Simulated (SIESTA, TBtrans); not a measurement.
# 13 atomic layers of GaSb(001), Sb-terminated, between W(100) leads (relaxed at zero bias, lead layers held): electron transport, part 2 of 3

A study of how the conductance of 13 atomic layers of GaSb(001), Sb-terminated, between W(100) leads (relaxed at zero bias, lead layers held) changes with the level of theory. The current runs along the third cell vector; the first and last atoms are layers of the leads.

SIESTA 5.4.2 and TBtrans 5.4.2; PBE, numerical atomic orbitals (DZP), PseudoDojo norm-conserving files converted to PSML; other levels are named step by step (the session's first sound run).

So far. Step 2 (Relaxing the channel): The path lists 10 of the run's 11 geometries; the energy of the last one is missing from the table. From the first geometry to the last the energy changes by -1.08 eV. Step 3 (The electrode): SIESTA lists orbital radii in bohr. The longest on the lead's atoms, 6.68 bohr, is 3.54 Å, so two such orbitals overlap up to 7.07 Å; the nearest atoms of layers two apart are 8.26 Å apart. The projectors of the pseudopotentials let the Hamiltonian reach a little farther than the overlap.

**4. The junction at zero bias, case PBE, DZP, periodic**

This step: PBE, numerical atomic orbitals (DZP), PseudoDojo norm-conserving files converted to PSML; periodic run of the junction (SIESTA 5.4.2).

System of this step: 13 atomic layers of GaSb(001), Sb-terminated, between W(100) leads as built, then relaxed. The cell holds 39 atoms: 26 W, 7 Sb and 6 Ga. Its edges and angles: a = 4.497 Å, b = 4.497 Å, c = 41.601 Å, α = 90.0°, β = 90.0°, γ = 90.0°. Regions: left electrode layer, 8 atoms (8 W); scattering region, 23 atoms (10 W, 7 Sb and 6 Ga); right electrode layer, 8 atoms (8 W). The structure's axis is c.

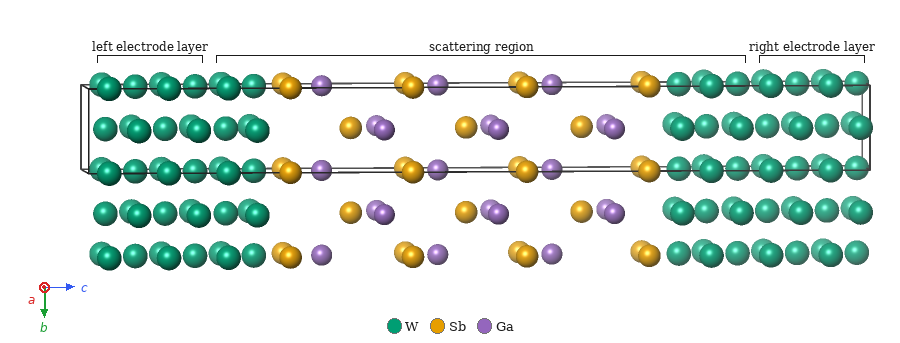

The cell of this step (tungsten teal, antimony orange, gallium purple). 1×2×1 cells are drawn. Some periodic images of atoms are drawn too.

The junction runs as a periodic cell, and its Hamiltonian is saved for the transmission.

Contents of DEV.fdf:

```
SystemLabel DEV
NumberOfAtoms 39
NumberOfSpecies 3
%block ChemicalSpeciesLabel
  1 74 W
  2 51 Sb
  3 31 Ga
%endblock ChemicalSpeciesLabel
LatticeConstant 1.0 Ang
%block LatticeVectors
  4.497199 0.000000 0.000000
  0.000000 4.497199 0.000000
  0.000000 0.000000 41.600821
%endblock LatticeVectors
AtomicCoordinatesFormat Ang
%block AtomicCoordinatesAndAtomicSpecies
  0.000000 0.000000 0.795000 1
  2.248600 2.248600 0.795000 1
  2.248600 0.000000 2.385000 1
  0.000000 2.248600 2.385000 1
  0.000000 0.000000 3.975000 1
  2.248600 2.248600 3.975000 1
  2.248600 0.000000 5.565000 1
  0.000000 2.248600 5.565000 1
  0.000001 0.000001 7.150916 1
  2.248600 2.248600 7.205232 1
  2.248600 0.000000 8.697231 1
  0.000000 2.248600 8.682226 1
  0.000001 0.000001 10.450190 2
  2.248600 0.000000 12.310659 3
  2.248600 2.248600 13.860101 2
  0.000000 2.248600 15.441751 3
  0.000000 0.000000 16.967394 2
  2.248600 0.000000 18.491435 3
  2.248600 2.248600 20.005186 2
  0.000000 2.248600 21.518858 3
  0.000000 0.000000 23.043171 2
  2.248601 0.000001 24.569068 3
  2.248600 2.248600 26.150110 2
  0.000000 2.248600 27.697322 3
  0.000001 0.000002 29.554126 2
  2.248600 0.000001 31.329009 1
  0.000001 2.248600 31.314580 1
  0.000001 0.000001 32.862659 1
  2.248600 2.248600 32.805705 1
  2.248600 0.000001 34.453711 1
  0.000001 2.248600 34.458122 1
  0.000000 0.000000 36.035821 1
  2.248600 2.248600 36.035821 1
  2.248600 0.000000 37.625821 1
  0.000000 2.248600 37.625821 1
  0.000000 0.000000 39.215821 1
  2.248600 2.248600 39.215821 1
  2.248600 0.000000 40.805821 1
  0.000000 2.248600 40.805821 1
%endblock AtomicCoordinatesAndAtomicSpecies
XC.Functional GGA
XC.Authors PBE
PAO.BasisSize DZP
PAO.EnergyShift 0.01 Ry
PAO.SplitNorm 0.15
Mesh.Cutoff 300 Ry
ElectronicTemperature 300 K
Spin non-polarized
MaxSCFIterations 200
SCF.MustConverge true
SCF.DM.Tolerance 0.0001
SCF.H.Tolerance 0.001 eV
SCF.Mixer.Method Pulay
SCF.Mixer.Weight 0.05
SCF.Mixer.History 10
WriteMullikenPop 1
%block kgrid.MonkhorstPack
  6 0 0 0.0
  0 6 0 0.0
  0 0 2 0.0
%endblock kgrid.MonkhorstPack
%block TS.Elecs
  Left
  Right
%endblock TS.Elecs
%block TS.Elec.Left
  HS ELEC.TSHS
  DM-init bulk
  chemical-potential Left
  semi-inf-direction -A3
  electrode-position 1
  bulk true
  Eta 0.0001 eV
  Out-of-core true
  tbt.Out-of-core false
%endblock TS.Elec.Left
%block TS.Elec.Right
  HS ELEC.TSHS
  DM-init bulk
  chemical-potential Right
  semi-inf-direction +A3
  electrode-position end -1
  bulk true
  Eta 0.0001 eV
  Out-of-core true
  tbt.Out-of-core false
%endblock TS.Elec.Right
%block TS.ChemPots
  Left
  Right
%endblock TS.ChemPots
%block TS.ChemPot.Left
  mu V/2
  contour.eq
    begin
      C-Left
      T-Left
    end
%endblock TS.ChemPot.Left
%block TS.Contour.C-Left
  part circle
  from -100.0 eV + V/2 to -10 kT + V/2
  points 40
  method g-legendre
%endblock TS.Contour.C-Left
%block TS.Contour.T-Left
  part tail
  from prev to inf
  points 10
  method g-fermi
%endblock TS.Contour.T-Left
%block TS.ChemPot.Right
  mu -V/2
  contour.eq
    begin
      C-Right
      T-Right
    end
%endblock TS.ChemPot.Right
%block TS.Contour.C-Right
  part circle
  from -100.0 eV - V/2 to -10 kT - V/2
  points 40
  method g-legendre
%endblock TS.Contour.C-Right
%block TS.Contour.T-Right
  part tail
  from prev to inf
  points 10
  method g-fermi
%endblock TS.Contour.T-Right
TS.Elecs.Neglect.Principal true
TS.Contours.Eq.Pole 2.5 eV
%block TS.Contours.nEq
  neq
%endblock TS.Contours.nEq
%block TS.Contour.nEq.neq
  part line
  from -|V|/2 - 5 kT to |V|/2 + 5 kT
  delta 0.02 eV
  method mid-rule
%endblock TS.Contour.nEq.neq
Diag.ParallelOverK true
SaveElectrostaticPotential true
DM.UseSaveDM true
SolutionMethod diagon
TS.HS.Save true
```

Launch:

```sh
$ OMP_NUM_THREADS=1 mpirun -n 4 siesta DEV.fdf > periodic.scf0.out
```

Log:

```text
[set-up: chosen lines alone; mixer, timer, moment and ruler lines and repeats of a warning are left out throughout]
                           *  WELCOME TO SIESTA  *
reinit: Reading from file DEV.fdf
reinit: System Label: DEV
Semicore shell(s) with  8 electrons included in the valence for W
Semicore shell(s) with 10 electrons included in the valence for Sb
Semicore shell(s) with 10 electrons included in the valence for Ga
# WARNING: This information might be incomplete!
siesta: System type = bulk
initatomlists: Number of atoms, orbitals, and projectors:     39   728  1066
redata: Spin configuration                          = none
redata: Mesh Cutoff                                 =   300.0000 Ry
redata: Max. number of SCF Iter                     =      200
Total number of electrons:   547.000000
siesta: k-grid: Number of k-points = 46
Attempting to read DM from file... Failed...
InitMesh: MESH = 48 x 48 x 450 = 1036800
InitMesh: Mesh cutoff (required, used) =   300.000   314.848 Ry
[...]
iscf     Eharris(eV)        E_KS(eV)     FreeEng(eV)     dDmax    Ef(eV) dHmax(eV)
   scf:    1   -82966.226338   -83292.032727   -83292.057886  1.337589 -2.439863 74.614674
   scf:    2   -59003.542865   -75893.417123   -75893.503237  1.010745 -3.378399580.195219
   scf:    3   -82258.570689   -83380.449652   -83380.472368  1.042119 -2.635282 50.233393
   scf:    4   -83425.790760   -83407.431950   -83407.467533  0.056360 -2.654253 31.070381
   scf:    5   -83411.062180   -83411.934819   -83411.972722  0.034333 -2.683987 26.814125
   scf:    6   -83431.199520   -83424.372948   -83424.416730  0.042172 -2.769182 13.857120
   scf:    7   -83434.082596   -83431.025120   -83431.072519  0.094397 -2.955867  4.418468
   scf:    8   -83431.633456   -83432.614540   -83432.664842  0.110562 -3.174981 10.631079
   scf:    9   -83435.410998   -83434.252807   -83434.301216  0.081566 -3.331212  9.812408
   scf:   10   -83436.931894   -83436.755285   -83436.808953  0.023546 -3.313418  2.279297
   scf:   11   -83435.249755   -83436.406367   -83436.458483  0.027175 -3.327516  4.795235
   scf:   12   -83434.547763   -83436.504036   -83436.557482  0.017311 -3.338603  4.606949
   scf:   13   -83437.097414   -83436.976406   -83437.030165  0.008113 -3.340124  0.605288
   scf:   14   -83436.981955   -83436.991072   -83437.045083  0.005086 -3.333771  0.488629
   scf:   15   -83436.991286   -83436.997524   -83437.051482  0.003144 -3.338859  0.315899
   scf:   16   -83437.001753   -83437.000535   -83437.054533  0.001108 -3.338381  0.118081
   scf:   17   -83437.002073   -83437.001394   -83437.055423  0.001029 -3.338427  0.052617
   scf:   18   -83437.003177   -83437.002430   -83437.056474  0.001529 -3.337728  0.074613
   scf:   19   -83437.002703   -83437.002583   -83437.056632  0.000433 -3.337208  0.053893
   scf:   20   -83437.002751   -83437.002673   -83437.056727  0.000363 -3.337185  0.050285
   scf:   21   -83437.002932   -83437.002827   -83437.056894  0.001092 -3.337173  0.017769
   scf:   22   -83437.002852   -83437.002842   -83437.056910  0.000196 -3.337301  0.008484
   scf:   23   -83437.002855   -83437.002849   -83437.056919  0.000136 -3.337344  0.005059
   scf:   24   -83437.002858   -83437.002854   -83437.056922  0.000095 -3.337351  0.003596
   scf:   25   -83437.002861   -83437.002858   -83437.056926  0.000116 -3.337297  0.002513
   scf:   26   -83437.002862   -83437.002860   -83437.056927  0.000063 -3.337287  0.002061
   scf:   27   -83437.002863   -83437.002862   -83437.056928  0.000058 -3.337272  0.001875
   scf:   28   -83437.002864   -83437.002863   -83437.056929  0.000042 -3.337242  0.001575
   scf:   29   -83437.002866   -83437.002864   -83437.056929  0.000052 -3.337184  0.001131
   scf:   30   -83437.002867   -83437.002866   -83437.056930  0.000051 -3.337131  0.001082
   scf:   31   -83437.002868   -83437.002867   -83437.056930  0.000039 -3.337107  0.000224
SCF Convergence by DM+H criterion
max |DM_out - DM_in|         :     0.0000391136
max |H_out - H_in|      (eV) :     0.0002242337
SCF cycle converged after 31 iterations
[...]
siesta: E_KS(eV) =           -83437.0029
[...]
Max    0.351667    constrained
[...]
siesta: Final energy (eV):
siesta:  Band Struct. =  -15350.052862
siesta:       Kinetic =   34668.412050
siesta:       Hartree =  140478.009279
siesta:         Edftu =       0.000000
siesta:       Eso     =       0.000000
siesta:    Ext. field =       0.000000
siesta:         Exch. =  -18234.431920
siesta:         Corr. =   -1217.067171
siesta:     Bulk bias =       0.000000
siesta:   Exch.-corr. =  -19451.499092
siesta:  Ion-electron = -318084.507740
siesta:       Ion-ion =   78952.582636
siesta:       Ekinion =       0.000000
siesta: D3 dispersion =       0.000000
siesta:         Total =  -83437.002867
siesta:         Fermi =      -3.337107
[...]
WARNING: BASIS_ENTHALPY and BASIS_HARRIS_ENTHALPY files are deprecated. They will be removed in future releases.
[...]
Job completed
Job completed
```

It took 10 min on 4 MPI ranks of Arm Neoverse V1, shared host; peak memory 1.9 GiB.

Numbers from this step:

- free energy: -83437.0569 eV
- Fermi energy: -3.337 eV
- orbitals: 728
- lead step: 0.05202 eV

This run is periodic; the leads' self-energies come in only at the next step. Counted from each run's Fermi level, the end layer's on-site energies lie 0.052 eV from those of the bulk electrode, a step that scatters a little. The largest force on an atom between the electrode layers is 0.35 eV/Å.

**5. T(E) at 0 V, case PBE, DZP, periodic**

This step: PBE, numerical atomic orbitals (DZP), PseudoDojo norm-conserving files converted to PSML; Hamiltonian of the periodic cell between leads' self-energies (TBtrans 5.4.2).

With the Hamiltonian fixed, the transmission follows on an energy grid along the real axis; no further self-consistency is needed.

Contents of TBT.fdf:

```
TS.Voltage 0 eV
TBT.HS DEV.TSHS
%block TBT.k
  12 0 0 0.0
  0 12 0 0.0
  0 0 1 0.0
%endblock TBT.k
%block TBT.Contour.line
  from -1.02 eV to 1.02 eV
  delta 0.04 eV
  method mid-rule
%endblock TBT.Contour.line
TBT.T.Bulk true
TBT.DOS.Gf true
TBT.T.Eig 0
TBT.Elecs.Eta 0.0001 eV
%include DEV.fdf
```

Launch:

```sh
$ OMP_NUM_THREADS=1 mpirun -n 4 tbtrans TBT.fdf > periodic.tbt0.out
```

Log:

```text
[set-up: chosen lines alone; mixer, timer, moment and ruler lines and repeats of a warning are left out throughout]
                           *  WELCOME TO TBtrans  *
reinit: Reading from file TBT.fdf
reinit: System Label: DEV
tbt: Number of transport k-points = 74
tbt: Electronic temperature (reference)             =  300.0000 K
tbt: No applied bias
tbt:           >> Electrodes <<
tbt: >> Left
tbt:   Chemical shift                               =    0.000000 eV
tbt:   Electronic temperature                       =  300.000000 K
tbt:   Electrode self-energy imaginary Eta          =  0.1000E-03 eV
tbt: >> Right
tbt:   Chemical shift                               =    0.000000 eV
tbt:   Electronic temperature                       =  300.000000 K
tbt:   Electrode self-energy imaginary Eta          =  0.1000E-03 eV
ts:              >> TBtrans contour <<
 Left principal cell is perfect!
 Right principal cell is perfect!
Region (23): [A]-device
  [ 9 -- 31 ]
  [ 1 -- 8 ]
  [ 9 -- 14 ]
  [ 32 -- 39 ]
  [ 25 -- 31 ]
Region (4): [TRI] device region
tbt: [memory] sum of electrode and sparse: 22.565 MB
tbt: Estimated file size of DEV.TBT.nc: 10.534 MB
[...]
Currents (ensure entire Fermi function window):
Left -> Right, V [V] / I [A]:  0.00000     V /  0.00000     A
Left -> Right, V [V] / P [W]:  0.00000     V /  0.00000     W
```

The job ended after 6.5 min (4 MPI ranks; peak memory 0.28 GiB).

This step gave:

| Quantity | Value |
| --- | --- |
| transmission at the Fermi level | 0.09295 |
| open channels of the lead | 2.568 |
| conductance | 0.09357 G₀ |
| conductance per area | 3.58e13 S/m² |

One spin. Table of transmission by energy, zero at the Fermi level:

```
energy (eV)  transmission
     -1.000        0.0916
     -0.880        0.0576
     -0.760        0.0548
     -0.640        0.0478
     -0.520        0.0524
     -0.400        0.0442
     -0.280        0.0922
     -0.160         0.127
     -0.120         0.138
     -0.040         0.111
      0.000        0.0929
      0.040        0.0732
      0.160        0.0496
      0.240        0.0857
      0.280        0.0762
      0.400        0.0551
      0.520         0.116
      0.560         0.135
      0.640         0.107
      0.680         0.134
      0.760         0.132
      0.840         0.222
      0.880         0.191
      1.000         0.242
```

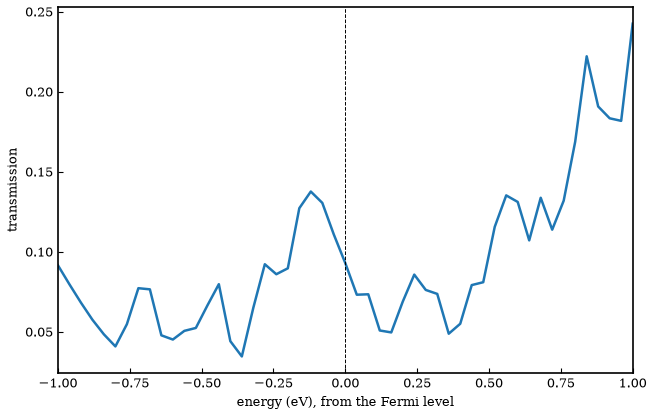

Transmission against energy.

At the mean Fermi level; k in fractions of b1, b2. Transmission by k, the first 40 of 74 rows:

```
      k1       k2    weight         t
 -0.4167        0   0.01389   0.01947
 -0.3333        0   0.01389    0.2233
   -0.25        0   0.01389    0.5232
 -0.1667        0   0.01389    0.5052
-0.08333        0   0.01389    0.9871
       0        0  0.006944  0.002595
     0.5        0  0.006944   3.70e-7
 -0.4167  0.08333   0.01389  0.001188
 -0.3333  0.08333   0.01389    0.1355
   -0.25  0.08333   0.01389   0.08977
 -0.1667  0.08333   0.01389    0.1912
-0.08333  0.08333   0.01389    0.0963
       0  0.08333   0.01389    0.9894
 0.08333  0.08333   0.01389    0.0963
  0.1667  0.08333   0.01389    0.1912
    0.25  0.08333   0.01389   0.08977
  0.3333  0.08333   0.01389    0.1355
  0.4167  0.08333   0.01389  0.001188
     0.5  0.08333   0.01389   9.89e-9
 -0.4167   0.1667   0.01389   1.02e-4
 -0.3333   0.1667   0.01389   1.42e-4
   -0.25   0.1667   0.01389   2.50e-4
 -0.1667   0.1667   0.01389   0.06771
-0.08333   0.1667   0.01389    0.1887
       0   0.1667   0.01389    0.4702
 0.08333   0.1667   0.01389    0.1887
  0.1667   0.1667   0.01389   0.06771
    0.25   0.1667   0.01389   2.50e-4
  0.3333   0.1667   0.01389   1.42e-4
  0.4167   0.1667   0.01389   1.02e-4
     0.5   0.1667   0.01389  4.39e-12
 -0.4167     0.25   0.01389   2.16e-5
 -0.3333     0.25   0.01389   2.07e-4
   -0.25     0.25   0.01389   9.76e-7
 -0.1667     0.25   0.01389   5.71e-4
-0.08333     0.25   0.01389   0.07711
       0     0.25   0.01389      0.72
 0.08333     0.25   0.01389   0.07711
  0.1667     0.25   0.01389   5.71e-4
    0.25     0.25   0.01389   9.76e-7
```

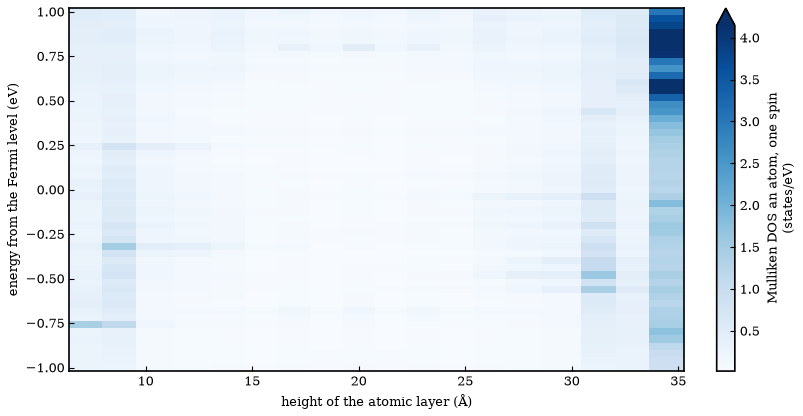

Mulliken DOS an atom, one spin over height of the atomic layer and energy from the Fermi level.

One spin. The open channels of the lead by energy, zero at the Fermi level:

```
energy (eV)  open channels of the lead
     -1.000                       2.68
     -0.920                       2.73
     -0.800                       2.54
     -0.720                       2.49
     -0.600                       2.43
     -0.520                       2.49
     -0.400                       2.29
     -0.320                       2.24
     -0.200                       2.32
     -0.120                       2.32
      0.000                       2.57
      0.120                       2.68
      0.200                       2.87
      0.320                       3.21
      0.400                       3.37
      0.480                       3.62
      0.600                       3.73
      0.720                       4.22
      0.800                       4.44
      0.880                       4.61
      1.000                       4.69
```

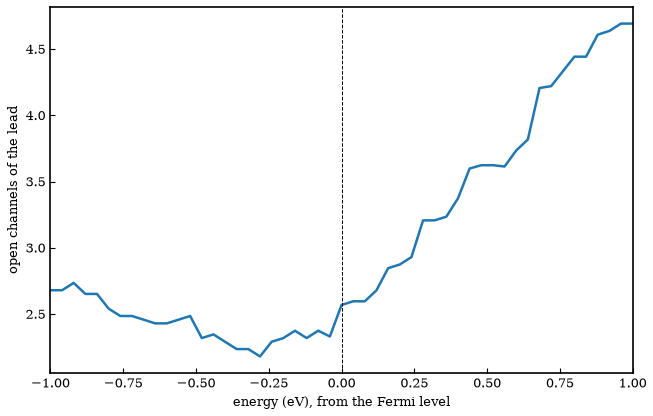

Open channels of the lead, plotted against energy.

One spin; device region. The density of states, device by energy, zero at the Fermi level; read off at these points:

```
energy (eV)  density of states, device (states/eV)
     -1.000                                   4.88
     -0.840                                   6.45
     -0.760                                   10.5
     -0.680                                   7.98
     -0.520                                   7.89
     -0.480                                   11.0
     -0.400                                   8.68
     -0.320                                   10.9
     -0.240                                   7.80
     -0.080                                   8.17
      0.000                                   6.91
      0.080                                   7.00
      0.240                                   7.97
      0.400                                   7.90
      0.520                                   10.8
      0.600                                   14.8
      0.680                                   10.7
      0.840                                   16.9
      1.000                                   13.2
```

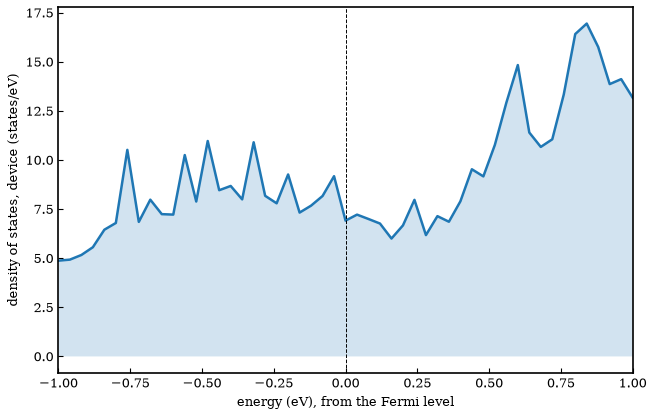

Density of states, device, plotted against energy.

The conductance is 0.0936 G0. The layers next to the electrodes carry up to 5.6 times the density of states of their neighbours, as a mean over the energy window, which a clean join to the bulk electrodes would not give, so these densities of states aren't the junction's own. In two junctions of this kind that were run again with their own Hamiltonian in the electrode layers, the excess vanished and the conductance moved by 4 and 5 % (one of them with a smaller broadening too); single k-points can move more. By hand: With G0 = 2e²/h = 77.48 µS, G = 0.0936 × 77.48 µS = 7.25 µS, a resistance of 138 kΩ a cell. Per area that is a resistance of 0.0279 Ω µm².

**6. The junction at zero bias, case basis SZP**

This step: PBE, numerical atomic orbitals (SZP), PseudoDojo norm-conserving files converted to PSML; periodic run of the junction (SIESTA 5.4.2).

Changed here: basis SZP. A smaller basis is cheaper as a rule and a larger one more complete; the conductance shows what that is worth. The electrode was run again at this level first.

Changes to DEV.fdf since step 4:

```diff
@@ -58,3 +58,3 @@
 XC.Authors PBE
-PAO.BasisSize DZP
+PAO.BasisSize SZP
 PAO.EnergyShift 0.01 Ry
```

Launch:

```sh
$ OMP_NUM_THREADS=1 mpirun -n 4 siesta DEV.fdf > szp.scf0.out
```

Log:

```text
[...]
initatomlists: Number of atoms, orbitals, and projectors:     39   520  1066
siesta: k-grid: Number of k-points = 46
Attempting to read DM from file... Failed...
InitMesh: MESH = 48 x 48 x 450 = 1036800
[...]
iscf     Eharris(eV)        E_KS(eV)     FreeEng(eV)     dDmax    Ef(eV) dHmax(eV)
[...]
scf:   23   -83430.100476   -83430.100472   -83430.149735  0.000111 -3.324004  0.006893
   scf:   24   -83430.100478   -83430.100475   -83430.149740  0.000108 -3.324188  0.003840
   scf:   25   -83430.100476   -83430.100476   -83430.149743  0.000096 -3.324289  0.001140
   scf:   26   -83430.100477   -83430.100476   -83430.149743  0.000009 -3.324278  0.000959
[...]
SCF Convergence by DM+H criterion
max |DM_out - DM_in|         :     0.0000094272
max |H_out - H_in|      (eV) :     0.0009592098
SCF cycle converged after 26 iterations
siesta:         Total =  -83430.100476
siesta:         Fermi =      -3.324278
Job completed
```

Run time: 3.8 min. Hardware: 4 MPI ranks; peak memory 1.5 GiB.

Numbers from this step:

| Quantity | Value |
| --- | --- |
| free energy | -83430.1497 eV |
| Fermi energy | -3.324 eV |
| orbitals | 520 |
| lead step | 0.05340 eV |

Counted from each run's Fermi level, the end layer's on-site energies lie 0.053 eV from those of the bulk electrode, a step that scatters a little. The largest force on an atom between the electrode layers is 0.43 eV/Å.

[end of part 2 of 3]

[Logs are printed without paths, hosts, clocks, repeated set-up lines and the standing remarks that a program may print on its own settings, such as how far it seeks lower states.]

[Hosts, paths, dates, database ids (printed as entryN), source tags and the programs' standing remarks are cut or masked in the printed files.]

[The hand estimate by Mott's formula is printed only where it lies within 25 % of the full integral.]
